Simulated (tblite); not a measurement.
# Run report: C2H11N3Si3, frequency calculation

- system: C2H11N3Si3
- method: GFN2-xTB harmonic vibrations, gas phase (tblite 0.8.0)

It belongs to a series of runs on one base structure; here: constitutional isomer.

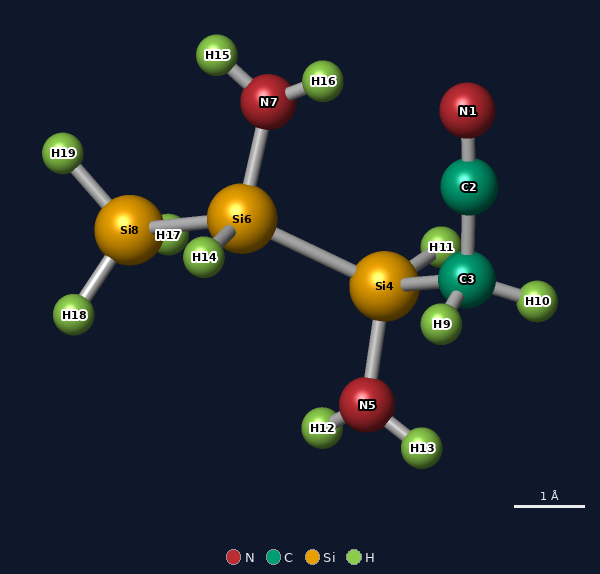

**Figure 1.** The structure (ball-and-stick view, seen at a tilt; atoms are numbered from 1 in the order of the input).

Input file:
```
{"job": {"kind": "ir", "xc": "GFN2-xTB", "basis": "xTB"}, "charge": 0, "multiplicity": 1}
N     -2.127618     0.965567     2.682440
C     -2.313186     0.829848     1.558941
C     -2.460150     0.627442     0.161969
Si    -0.987901    -0.458100    -0.470837
N     -1.092592    -0.215774    -2.179608
Si     1.061386     0.360047     0.225828
N      1.042057     0.082128     1.928928
Si     2.956576    -0.701507    -0.570301
H     -2.446442     1.595471    -0.339037
H     -3.422713     0.153381    -0.032621
H     -1.370928    -1.822242    -0.039869
H     -0.386147    -0.627934    -2.765708
H     -1.986431    -0.283065    -2.641022
H      1.150994     1.808806    -0.116394
H      1.870825     0.256701     2.473835
H      0.229044     0.333430     2.471491
H      2.744404    -2.128083    -0.843059
H      3.417265    -0.134344    -1.842424
H      4.111755    -0.632521     0.329987
```

The first line tells a small driver script what to run in tblite; the rest is the geometry in Å.

Hardware: 1 CPU thread, shared host.

Run as:
```bash
OMP_NUM_THREADS=1 python <driver script> task.json out
```

Log:
```
mode    cm-1     km/mol
  1     -27.2      0.02
  2      31.7      2.24
  3      50.2      5.85
  4      68.2      1.73
  5      91.7      5.92
  6     131.3      2.19
  7     155.7      5.53
  8     172.1      0.70
  9     181.8      0.86
 10     214.7      2.36
 11     239.9     16.15
 12     282.0     15.91
 13     374.4      0.85
 14     382.2     15.84
 15     422.4     24.56
 16     441.3     19.16
 17     460.3      1.47
 18     503.7      3.83
 19     538.0    151.50
 20     553.2    130.81
 21     593.9    462.34
 22     638.8    279.31
 23     657.5     10.55
 24     659.8     48.74
 25     684.6     19.39
 26     753.6    112.71
 27     790.0    684.77
 28     817.4     95.47
 29     820.3     65.48
 30     823.0     98.64
 31     831.4     78.56
 32     879.2     40.08
 33     890.7    209.76
 34    1026.9      8.41
 35    1069.6      1.66
 36    1155.5    100.60
 37    1416.9      6.04
 38    1531.8     53.16
 39    1534.6     50.67
 40    1987.8    292.74
 41    2090.0    375.48
 42    2210.2    441.11
 43    2218.6    353.75
 44    2225.9    198.26
 45    2389.8    305.68
 46    2974.2     19.60
 47    2985.8     13.65
 48    3447.9      8.16
 49    3462.4      0.96
 50    3492.1      0.23
 51    3510.1      4.13
```

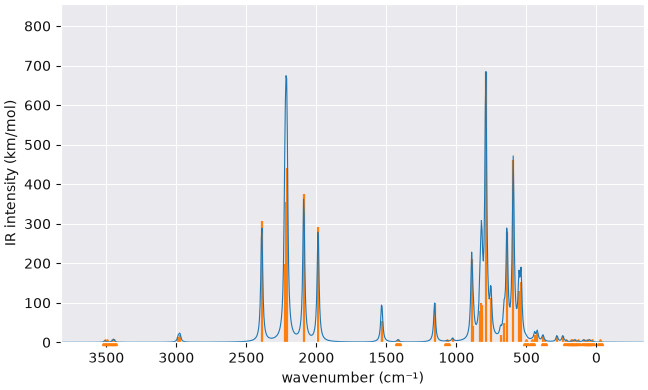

**Figure 2.** Harmonic infrared spectrum, unscaled: sticks (degenerate modes added up, dark ones marked on the axis) with a Lorentzian envelope of 16 cm⁻¹ full width, scaled to the tallest stick; imaginary modes are drawn at negative wavenumbers. 51 modes from 27i to 3510 cm⁻¹, 1 imaginary beyond 8i (27i cm⁻¹): not a clean minimum; so soft a mode can be a shallow saddle, an incomplete relaxation or noise of the force constants. The strongest line is at 790 cm⁻¹ (685 km/mol).

Key numbers:

- outcome: converged
- total energy: −648.0341 eV
- zero-point energy: 79.8630 kcal/mol
- wall time: 2.3 s
- peak memory: 0.18 GiB

Hardware: one thread of Intel Xeon at 2.7 GHz. The machine was shared with other jobs.
